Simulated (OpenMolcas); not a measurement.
# Run report: CHN, excited-state calculation (part 1 of 2)

- system: CHN (hydrogen isocyanide), SMILES [C-]#[NH+]
- method: CASSCF/ANO-RCC-VDZ, DKH2 (OpenMolcas 26.06)

The geometry comes from this level: GFN2-xTB.

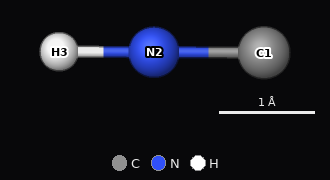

Fig. 1: The input geometry (ball-and-stick view, seen at a tilt; atoms are numbered from 1 in the order of the input). Bond lengths as drawn: C–N 1.16 Å and H–N 1.00 Å.

### The input
```
* CHN CASSCF
&GATEWAY
Coord
3
bohr
C     -1.17489942     1.66494320    -0.45517833
N      0.05722091    -0.08021887     0.02224208
H      1.11767852    -1.58472433     0.43293626
Basis
ANO-RCC-VDZ
Group
NoSym
RICD
&SEWARD
&RASSCF
FileOrb
$CurrDir/step1.ScfOrb
Spin
1
Nactel
10 0 0
Inactive
2
Ras2
10
CIRoot
3 3 1
OrbListing
Nothing
OrbAppear
Compact
```

Hardware: 1 thread of Arm Neoverse V2, 24 GiB of memory available, shared host.

Launched with:
```bash
export MOLCAS_MEM=1860
pymolcas step2.input > step2.log
```

### Log
```
--- Start Module: gateway ---

                                              &GATEWAY

                       available to each process: 1.9 GB of memory, 1 thread

++    Symmetry information:
      ---------------------

                    Character Table for C1

                             E
                    a        1  x, y, xy, Rz, z, xz, Ry, yz, Rx, I
--

++    Basis set information:
      ----------------------

      Basis set label: C.ANO-RCC...3S2P.

      Electronic valence basis set:
      ------------------
      Associated Effective Charge   6.000000 au
      Associated Actual Charge      6.000000 au
      Nuclear Model: Point charge

      Shell  nPrim  nBasis  Cartesian Spherical Contaminant
         s      14       3        X
         p       9       2        X

      Basis set label: N.ANO-RCC...3S2P.

      Electronic valence basis set:
      ------------------
      Associated Effective Charge   7.000000 au
      Associated Actual Charge      7.000000 au
      Nuclear Model: Point charge

      Shell  nPrim  nBasis  Cartesian Spherical Contaminant
         s      14       3        X
         p       9       2        X

      Basis set label: H.ANO-RCC...2S.

      Electronic valence basis set:
      ------------------
      Associated Effective Charge   1.000000 au
      Associated Actual Charge      1.000000 au
      Nuclear Model: Point charge

      Shell  nPrim  nBasis  Cartesian Spherical Contaminant
         s       8       2        X
--

++    Molecular structure info:
      -------------------------

                    ************************************************
                    **** Cartesian Coordinates / bohr, angstrom ****
                    ************************************************

     Center  Label                x              y              z                     x              y              z
        1      C1              -1.174899       1.664943      -0.455178             -0.621730       0.881050      -0.240870
        2      N2               0.057221      -0.080219       0.022242              0.030280      -0.042450       0.011770
        3      H3               1.117679      -1.584724       0.432936              0.591450      -0.838600       0.229100

                    ***************************************
                    *    InterNuclear Distances / bohr    *
                    ***************************************

               1 C1            2 N2            3 H3
    1 C1       0.000000
    2 N2       2.188982        0.000000
    3 H3       4.074923        1.885942        0.000000

                    *******************************************
                    *    InterNuclear Distances / angstrom    *
                    *******************************************

               1 C1            2 N2            3 H3
    1 C1       0.000000
    2 N2       1.158359        0.000000
    3 H3       2.156357        0.997997        0.000000

                    **************************************
                    *    Valence Bond Angles / degree    *
                    **************************************
                          Atom centers                 Phi
                      1 C1       2 N2       3 H3       179.95
--

            Nuclear Potential Energy             24.37109626 au

--- Stop Module: gateway /rc=_RC_ALL_IS_WELL_ ---

--- Start Module: seward ---

                                              &SEWARD

                       available to each process: 1.9 GB of memory, 1 thread

               SEWARD will generate:
                  Multipole Moment integrals up to order  2
                  Kinetic Energy integrals
                  Nuclear Attraction integrals (point charge)
                  One-Electron Hamiltonian integrals
                  Velocity integrals
                  Relativistic Douglas-Kroll-Hess integrals:
                    - Parametrization         : EXP
                    - DKH order of Hamiltonian: 2
                    - DKH order of Properties : 0
                         - multipole moment operators
                         - electric potential operators
                         - contact operators
                  Orbital angular momentum around ( -0.4506   0.6390  -0.1745 )
                  Velocity quadrupole around ( -0.4506   0.6390  -0.1745 )
                  Atomic mean-field integrals
                  RI decomposed two-electron repulsion integrals stored Cholesky style
                   - acCD auxiliary basis
                   - CD Threshold:   1.00E-04

                   Integrals are discarded if absolute value <: 1.00E-14
                   Integral cutoff threshold is set to       <: 1.00E-16

            Nuclear Potential Energy             24.37109626 au

      Basis set specifications :
      Symmetry species         a
      Basis functions           20

--- Stop Module: seward /rc=_RC_ALL_IS_WELL_ ---

--- Start Module: rasscf ---

                                              &RASSCF

                       available to each process: 1.9 GB of memory, 1 thread

      Header of the ONEINT file:
      --------------------------

      OrdInt status: non-squared

      Cartesian coordinates in angstrom:
      -----------------------------------------------------
      No.  Label        X            Y            Z
      -----------------------------------------------------
       1   C1        -0.62173000   0.88105000  -0.24087000
       2   N2         0.03028000  -0.04245000   0.01177000
       3   H3         0.59145000  -0.83860000   0.22910000
      -----------------------------------------------------
      Nuclear repulsion energy =   24.37109626

++    Wave function specifications:
      -----------------------------

      Number of closed shell electrons           4
      Number of electrons in active shells      10
      Max number of holes in RAS1 space          0
      Max nr of electrons in RAS3 space          0
      Number of inactive orbitals                2
      Number of active orbitals                 10
      Number of secondary orbitals               8
      Spin quantum number                      0.0
      State symmetry                             1
--

++    Orbital specifications:
      -----------------------

      Symmetry species                           1
                                                 a
      Frozen orbitals                            0
      Inactive orbitals                          2
      Active orbitals                           10
      RAS1 orbitals                              0
      RAS2 orbitals                             10
      RAS3 orbitals                              0
      Secondary orbitals                         8
      Deleted orbitals                           0
      Number of basis functions                 20
--

++    CI expansion specifications:
      ----------------------------

      Number of CSFs                         19404
      Number of spin combinations            31878
      Number of determinants                 63504
      Number of root(s) required                 3
      Root chosen for geometry opt.              3
      CI roots used                              1     2     3
      weights                                0.333 0.333 0.333
      highest root included in the CI            3
      max. size of the explicit Hamiltonian    200
--

++    Optimization specifications:
      ----------------------------

      RASSCF algorithm: LK RI/DF
      Maximum number of macro iterations       200
      Maximum number of SX iterations          100
      Threshold for RASSCF energy            1.000E-08
      Threshold for max MO rotation          1.000E-01
      Threshold for max BLB element          1.000E-04
      Level shift parameter                  5.000E-01
      Make Quasi-Newton update
--

      The MO-coefficients are taken from the file:
      step1.ScfOrb
      Title: SCF orbitals

      Total molecular charge    0.00

      ************************************************************************************************************************
      *                                            Wave function control section                                             *
      ************************************************************************************************************************

                                         RASSCF iterations: Energy and convergence statistics
                                         ----------------------------------------------------
```

The OpenMolcas run behind this (3 atoms in its input) needed 15 s of wall time on one thread of Arm Neoverse V2. The machine was shared with other jobs.
